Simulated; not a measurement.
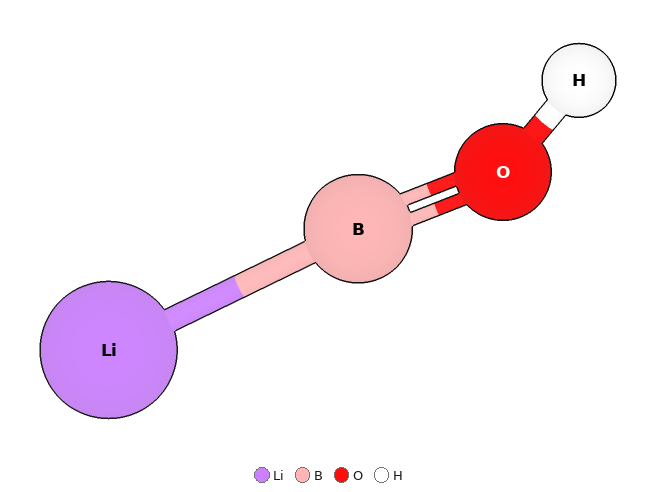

The species has charge +1 and is a spin singlet. The geometry was computed by an optimisation with PBE0-D4/def2-TZVP. No frequency run is at hand to confirm it as a minimum. Level of theory: RKS PBE0-D4/def2-TZVPP.

What does the calculation give?

The species is BHLiO(+) (`[H]/[O+]=[B]/[Li]`).
- HOMO energy (Kohn–Sham orbital): −13.61 eV
- LUMO energy (Kohn–Sham orbital): −5.95 eV
- HOMO–LUMO gap: 7.66 eV

Timing: the PBE0-D4/def2-TZVPP run behind this (4 atoms in its input) took 0.3 s of wall time on 2 threads of AMD EPYC 9R45. The host was shared, and the program was a development build.
